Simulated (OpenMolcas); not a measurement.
**SnO: single-point calculation (part 1 of 2)**

The run: single-point calculation of SnO (tin(ii) oxide). Method and program: CASPT2/ANO-RCC-VDZP, DKH2 (OpenMolcas 26.06).

The geometry comes from this level: PBE0-D4/def2-TZVP.

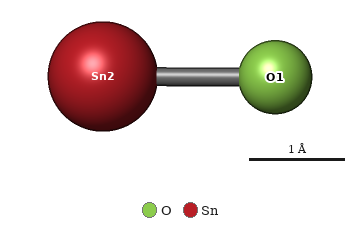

The structure (ball-and-stick view, seen on its broad side; atoms are numbered from 1 in the order of the input). Sticks mark near contacts. Bond lengths as drawn: O–Sn 1.82 Å.

### The input
```
* OSn CASPT2
>>> EXPORT MOLCAS_PRINT=2

&gateway
  coord
  2
  bohr
  O      0.00000000     0.00000000    -0.01337926
  Sn     0.00000000     0.00000000     3.42165150
  basis=ANO-RCC-VDZP
  group=NoSym
  ricd

&seward

&rasscf
  fileorb=$CurrDir/step2.RasOrb
  spin=1
  nactel=2 0 0
  inactive=28
  ras2=2
  orblisting=Nothing
  orbappear=Compact

&caspt2
  imaginary=0.2
```

Run as:
```bash
export MOLCAS_MEM=1860
pymolcas step3.inp > step3.log
```

### What the program printed
```
--- Start Module: gateway ---

                                              &GATEWAY

                       available to each process: 1.9 GB of memory, 1 thread

++    Symmetry information:
      ---------------------

                    Character Table for C1

                             E
                    a        1  x, y, xy, Rz, z, xz, Ry, yz, Rx, I
--

++    Basis set information:
      ----------------------

      Basis set label: O.ANO-RCC...3S2P1D.

      Electronic valence basis set:
      ------------------
      Associated Effective Charge   8.000000 au
      Associated Actual Charge      8.000000 au
      Nuclear Model: Point charge

      Shell  nPrim  nBasis  Cartesian Spherical Contaminant
         s      14       3        X
         p       9       2        X
         d       4       1                 X

      Basis set label: SN.ANO-RCC...6S5P3D1F.

      Electronic valence basis set:
      ------------------
      Associated Effective Charge  50.000000 au
      Associated Actual Charge     50.000000 au
      Nuclear Model: Point charge

      Shell  nPrim  nBasis  Cartesian Spherical Contaminant
         s      22       6        X
         p      19       5        X
         d      13       3                 X
         f       5       1                 X
--

++    Molecular structure info:
      -------------------------

                    ************************************************
                    **** Cartesian Coordinates / bohr, angstrom ****
                    ************************************************

     Center  Label                x              y              z                     x              y              z
        1      O1               0.000000       0.000000      -0.013379              0.000000       0.000000      -0.007080
        2      SN2              0.000000       0.000000       3.421651              0.000000       0.000000       1.810660
--

            Nuclear Potential Energy            116.44728328 au

--- Stop Module: gateway /rc=_RC_ALL_IS_WELL_ ---
--- Module gateway spent 6 seconds ---

--- Start Module: seward ---

                                              &SEWARD

                       available to each process: 1.9 GB of memory, 1 thread

               SEWARD will generate:
                  Multipole Moment integrals up to order  2
                  Kinetic Energy integrals
                  Nuclear Attraction integrals (point charge)
                  One-Electron Hamiltonian integrals
                  Velocity integrals
                  Relativistic Douglas-Kroll-Hess integrals:
                    - Parametrization         : EXP
                    - DKH order of Hamiltonian: 2
                    - DKH order of Properties : 0
                         - multipole moment operators
                         - electric potential operators
                         - contact operators
                  Orbital angular momentum around (  0.0000   0.0000   3.0174 )
                  Velocity quadrupole around (  0.0000   0.0000   3.0174 )
                  Atomic mean-field integrals
                  RI decomposed two-electron repulsion integrals stored Cholesky style
                   - acCD auxiliary basis
                   - CD Threshold:   1.00E-04

                   Integrals are discarded if absolute value <: 1.00E-14
                   Integral cutoff threshold is set to       <: 1.00E-16

            Nuclear Potential Energy            116.44728328 au

      Basis set specifications :
      Symmetry species         a
      Basis functions           57

--- Stop Module: seward /rc=_RC_ALL_IS_WELL_ ---
--- Module seward spent 2 seconds ---

--- Start Module: rasscf ---

                                              &RASSCF

                       available to each process: 1.9 GB of memory, 1 thread

      Header of the ONEINT file:
      --------------------------

      OrdInt status: non-squared

      Cartesian coordinates in angstrom:
      -----------------------------------------------------
      No.  Label        X            Y            Z
      -----------------------------------------------------
       1   O1         0.00000000   0.00000000  -0.00708000
       2   SN2        0.00000000   0.00000000   1.81066000
      -----------------------------------------------------
      Nuclear repulsion energy =  116.44728328

++    Wave function specifications:
      -----------------------------

      Number of closed shell electrons          56
      Number of electrons in active shells       2
      Max number of holes in RAS1 space          0
      Max nr of electrons in RAS3 space          0
      Number of inactive orbitals               28
      Number of active orbitals                  2
      Number of secondary orbitals              27
      Spin quantum number                      0.0
      State symmetry                             1
--

++    Orbital specifications:
      -----------------------

      Symmetry species                           1
                                                 a
      Frozen orbitals                            0
      Inactive orbitals                         28
      Active orbitals                            2
      RAS1 orbitals                              0
      RAS2 orbitals                              2
      RAS3 orbitals                              0
      Secondary orbitals                        27
      Deleted orbitals                           0
      Number of basis functions                 57
--

++    CI expansion specifications:
      ----------------------------

      Number of CSFs                             3
      Number of spin combinations                3
      Number of determinants                     4
      Number of root(s) required                 1
      Root chosen for geometry opt.              1
      CI root used                               1

      highest root included in the CI            1
      max. size of the explicit Hamiltonian      3
--

++    Optimization specifications:
      ----------------------------

      RASSCF algorithm: LK RI/DF
      Maximum number of macro iterations       200
      Maximum number of SX iterations          100
      Threshold for RASSCF energy            1.000E-08
      Threshold for max MO rotation          1.000E-01
      Threshold for max BLB element          1.000E-04
      Level shift parameter                  5.000E-01
      Make Quasi-Newton update
--

      The MO-coefficients are taken from the file:
      step2.RasOrb
      Title: RASSCF average (pseudo-natural) orbitals

      Total molecular charge    0.00

      ************************************************************************************************************************
      *                                            Wave function control section                                             *
      ************************************************************************************************************************

                                         RASSCF iterations: Energy and convergence statistics
                                         ----------------------------------------------------

          iter iter root      energy       change     param      element    value   shift minimum  type update hh:mm:ss
 Nr of preliminary CI iterations:   1
      Total energies have been shifted. Add                -6000.00 au
        1   1    3    1  -247.37526094    0.00E+00  -4.34E-06   26  32 1  1.63E-06   0.09   0.00    SX    NO    0:00:00
        2   1    3    1  -247.37526094   -1.03E-10  -2.07E-06   26  32 1  1.19E-06   0.09   0.00    SX    NO    0:00:00
        3   1    3    1  -247.37526094   -1.82E-12  -1.07E-06   26  32 1  6.44E-07   0.09   0.00    SX    NO    0:00:00
        4   1    3    1  -247.37526094    5.46E-12  -5.52E-07   26  36 1  5.78E-07   0.09   0.00    SX    NO    0:00:00
      Convergence after  4 iterations
        5   1    3    1  -247.37526094    1.18E-11  -5.52E-07   27  37 1 -4.45E-07   0.09   0.00    SX    NO    0:00:00

      ************************************************************************************************************************
                                                      Wave function printout:
                       occupation of active orbitals, and spin coupling of open shells (u,d: Spin up or down)
      ************************************************************************************************************************

      Note: transformation to natural orbitals
      has been made, which may change the order of the CSFs.

      printout of CI-coefficients larger than  0.05 for root  1
      energy=   -6247.375261
      conf/sym  11     Coeff  Weight
             1  20   0.99241 0.98488
             3  02  -0.12297 0.01512

      Natural orbitals and occupation numbers for root  1
      sym 1:   1.969754   0.030246

      ************************************************************************************************************************
      *                                                    Final results                                                     *
      ************************************************************************************************************************

++    Final optimization conditions:
      ------------------------------

      Average CI energy                           -6247.37526094
      RASSCF energy for state  1                  -6247.37526094
      Super-CI energy                                -0.00000000
      RASSCF energy change                            0.00000000
      Max change in MO coefficients               5.124E-07
      Max non-diagonal density matrix element    -5.516E-07
      Maximum BLB matrix element                 -4.447E-07
      (orbital pair  27,  37 in symmetry   1)
      Norm of electronic gradient            8.414E-07
--

      Final state energy(ies):
      ------------------------

::    RASSCF root number  1 Total energy:  -6247.37526094
      Von Neumann Entropy (Root   1) =  0.11310

      Mulliken population analysis for root number:  1
      -----------------------------------------------

++    Molecular charges:
      ------------------

      Mulliken charges per centre
      ---------------------------

                O1      SN2
      Total    9.0242 48.9758

      N-E     -1.0242  1.0242

      Total electronic charge=   58.000000

      Total            charge=   -0.000000
--

      Expectation values of various properties for root number:  1
      -----------------------------------------------------------

++    Molecular properties:
      ---------------------

      Charge (e):
                      =   -0.0000
      Dipole Moment (debye):
      Origin of the operator (angstrom)=    0.0000    0.0000    1.5967
                   X= -3.0244E-11               Y= -2.4042E-11               Z=  5.7937E+00           Total=  5.7937E+00
      Quadrupole Moment (debye*angstrom):
      Origin of the operator (angstrom)=    0.0000    0.0000    1.5967
                  XX= -2.8056E+01              XY=  1.6304E-02              XZ= -6.4859E-10              YY= -2.7992E+01
                  YZ=  6.2365E-11              ZZ= -4.2108E+01
      In traceless form (debye*angstrom)
                  XX=  6.9943E+00              XY=  2.4455E-02              XZ= -9.7288E-10              YY=  7.0904E+00
                  YZ=  9.3548E-11              ZZ= -1.4085E+01
--
```

The OpenMolcas run behind this (2 atoms in its input) took 10 s (wall time) on one thread of Arm Neoverse V1. The host was shared with other jobs, which can slow a run.
